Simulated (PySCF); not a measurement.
# C$_{3}$H$_{2}$F$_{4}$: frequency calculation

The run: frequency calculation of C$_{3}$H$_{2}$F$_{4}$, SMILES C=C(F)C(F)(F)F. Method and program: B3LYP/pcSseg-1 displacements along normal modes, gas phase (PySCF 2.14.0).

The input sets isotopic masses.

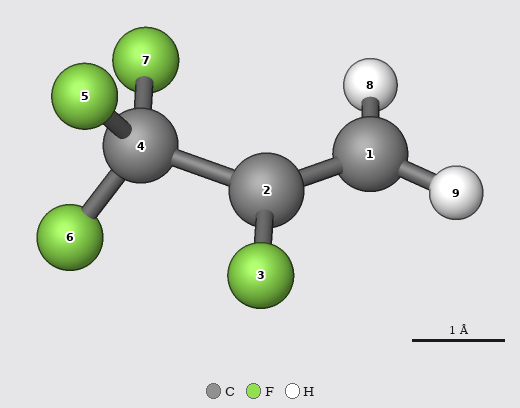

The structure as given in the input (ball-and-stick view, seen at a tilt; atoms are numbered from 1 in the order of the input). Bond lengths as drawn: C–C 1.32 to 1.51 Å, C–F 1.34 to 1.35 Å and C–H 1.08 to 1.09 Å.

Summary:

```json
{"quantity": "outcome", "value": "converged"}
{"quantity": "wavenumbers, lowest and highest", "value": "64 and 3269 cm⁻¹"}
{"quantity": "hardware", "value": "1 CPU thread, shared host"}
{"quantity": "wall time", "value": "10 min"}
{"quantity": "peak memory", "value": "0.66 GiB"}
```

Input:
```
{"job": {"xc": "B3LYP", "basis": "pcSseg-1", "grid": 2, "temperatures": [300, 500], "kind": "vib", "mass_numbers": [12, 12, 19, 13, 19, 19, 19, 1, 1]}, "charge": 0, "multiplicity": 1}
C     -1.427388    -0.131593     0.035836
C     -0.244587     0.421905     0.225538
F     -0.086645     1.614114     0.826894
C      1.089424    -0.153638    -0.179391
F      1.888896    -0.322021     0.889857
F      1.730187     0.664655    -1.034363
F      0.938397    -1.347543    -0.779257
H     -1.505359    -1.094853    -0.454232
H     -2.328679     0.372950     0.368398
```

The first line tells a small driver script what to run in PySCF; the rest is the geometry in Å.

Launch command:
```bash
OMP_NUM_THREADS=1 python <driver script> task.json out
```

Output:
```
mode    cm-1    km/mol   phi_rrr   E(+)/cm-1  E(-)/cm-1
  1     64.24     1.09       3.3      13.21      12.16
  2    233.23     1.40     -15.0      41.51      42.76
  3    234.01     0.19      -4.2      42.06      42.62
  4    364.71     0.53      19.4      66.61      65.04
  5    415.23     1.70     -24.9      73.89      75.63
  6    490.30     1.13      -0.1      88.25      88.35
  7    568.38     6.72     -19.8     101.65     103.16
  8    609.90    23.38      -0.7     109.74     109.88
  9    677.67     0.77      -0.6     122.07     121.97
 10    755.29     0.20       0.4     138.64     138.73
 11    786.49     2.09     -85.6     138.55     144.66
 12    923.62    55.11      -1.3     168.34     168.98
 13    953.89    22.69    -113.2     168.12     176.39
 14   1134.80   311.58       1.4     204.72     204.62
 15   1139.06   204.15      -9.7     204.70     205.35
 16   1162.91   291.83    -221.7     201.73     217.69
 17   1351.96   139.50     -25.5     242.62     244.43
 18   1407.05    34.81     -72.1     250.93     256.15
 19   1749.58    49.35     399.1     329.85     301.13
 20   3171.32     5.36   -1323.3     525.88     621.00
 21   3269.17     1.93     406.3     605.99     576.89
```

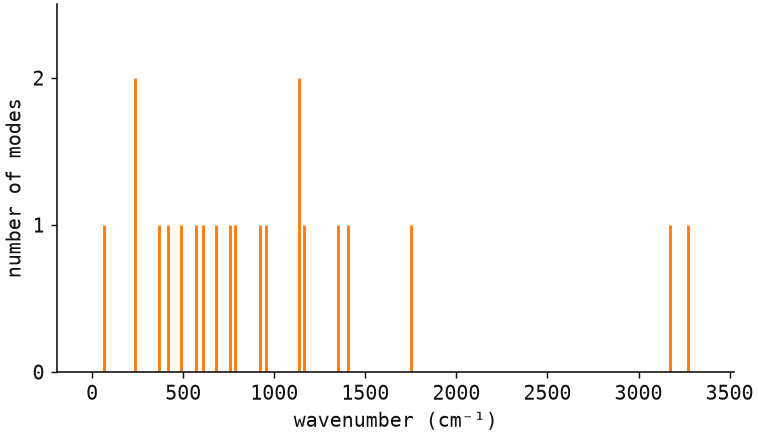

Harmonic vibrational wavenumbers from the force constants; neighbouring modes closer than 15 cm⁻¹ are counted in one stick. 21 modes from 64 to 3269 cm⁻¹, none imaginary.

Hardware used: one thread of AMD EPYC 7R43. The machine was shared with other jobs.
